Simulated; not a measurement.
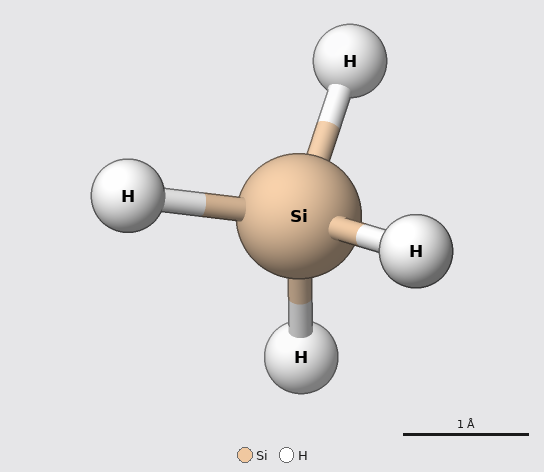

Ball-and-stick drawing of a structure. Every bond is drawn as one stick, whatever its order.

The geometry was computed by an optimisation with PBE0-D4/def2-TZVP. No frequency run is at hand to confirm it as a minimum.

Q: Give the formula.

A: SiH₄, 5 atoms: 1 silicon and 4 hydrogen.

Q: Count the bonded pairs by element.

A: 4 Si–H. Sticks follow a distance rule.

Q: How many sets of symmetry-equivalent atoms are there?

A: 2: 1 Si, 4 H.

Q: What is the point group of this geometry?

A: Td.

The PBE0-D4/def2-TZVP relaxation behind this (5 atoms in its input) took 0.7 s (wall time) on 4 threads of Intel Xeon Platinum 8581C. The host was shared, so the time is rough. The program was a development build.
